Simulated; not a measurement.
Input file:

```
crystal:
  periodic: [false, false, false]
  atoms:
    - { symbol: Zn, position_ang: [-0.899874, -0.17688, -0.521318] }
    - { symbol: Cl, position_ang: [0.069105, -0.113809, 2.778563] }
    - { symbol: O, position_ang: [0.3617, -0.018152, -1.768526] }
    - { symbol: H, position_ang: [0.619788, -0.869924, -2.165622] }
    - { symbol: H, position_ang: [-2.090844, -0.189142, 0.486725] }
    - { symbol: H, position_ang: [-1.037275, -0.135693, 2.016478] }
basis:
  gaussian: { orbitals: def2-SVP }
hamiltonian:
  xc: pbe
relax:
  f_tol: 0.03
  max_steps: 50
output:
  orbitals: {}
```

Launched as:

```sh
dft run input.yaml --threads 1 --pin off --max-ram 2048MiB --backend cpu --events-out ev --progress --plain --runs-dir out
```

The fields are those of the run's last geometry, not of the input's.

Computed with RKS PBE/def2-SVP.

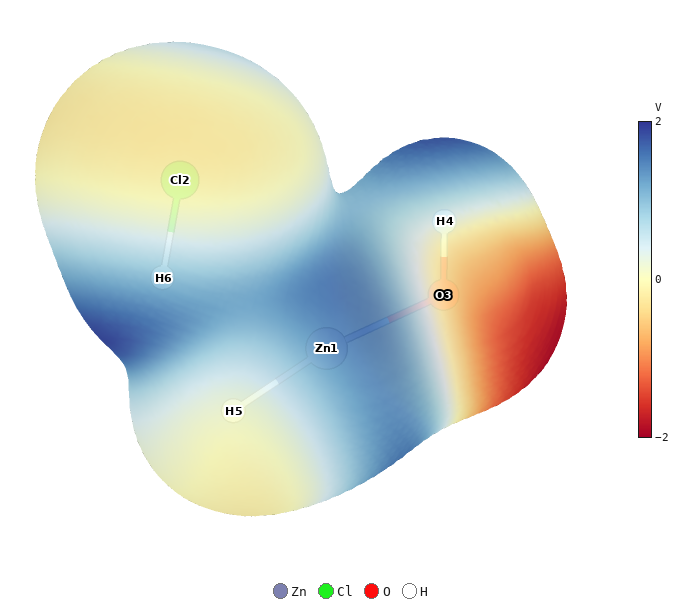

H₂OZn···HCl. The electrostatic potential painted on the density surface at 0.002 e/bohr³, seen at a tilt; red is negative and blue positive.

Q: Which sites attract a positive test charge, and which a negative one?

A: A positive charge is drawn to the negative regions and a negative charge to the positive ones. The most negative region (about −2.0 V) lies over O3, the most positive (about +1.8 V) over H4 and H6. Cl2 shows a σ-hole: about +0.6 V at the tip opposite its bond, against about +0.1 V on its flanks. O3 is a likely acceptor of a hydrogen bond.

Run time: the PBE/def2-SVP relaxation behind this (6 atoms in its input) took 33 s on one thread of Arm Neoverse V1, with a peak memory of 0.15 GiB. The host was shared, and the program was a development build.
